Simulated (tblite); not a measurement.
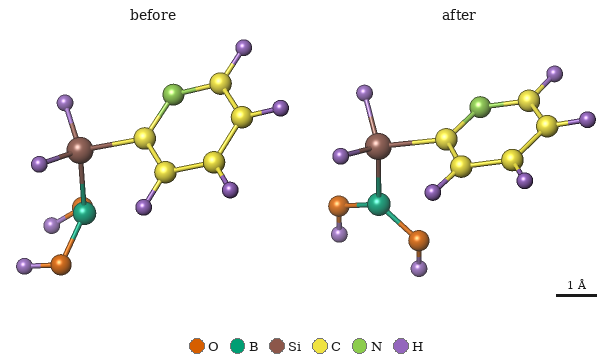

The structure of C₅H₈BNO₂Si before (left) and after (right) a relaxation, at one scale.

The picture is a ball-and-stick view, seen from a free direction.

All numbers below come from GFN2-xTB geometry optimisation, gas phase in tblite 0.8.0. 

### Summarise the run.

Over 181 geometry steps the energy falls by 138.5 kJ/mol. The atom that moves furthest after the best rigid fit is an H atom (2.36 Å). By element the largest moves are H 2.36 Å, O 1.53 Å, C 0.52 Å, B 0.38 Å, N 0.37 Å, Si 0.25 Å. Some distances before and after: B–O 1.496 → 1.354 Å, B–O 1.465 → 1.354 Å, C–Si 1.847 → 1.900 Å, B–Si 1.944 → 1.976 Å. Among the angles between lasting bonds that change: B–O–H 105.9° → 118.5°, O–B–O 112.9° → 122.5°, B–Si–H 104.5° → 113.5°. Among other motions, torsion angles change about C–Si by about 20°.

Cost: the GFN2-xTB geometry optimisation behind this (18 atoms in its input) took 1.6 s of wall time on one thread of Arm Neoverse V1, with a peak memory of 0.18 GiB. The host was shared, so the time is rough.
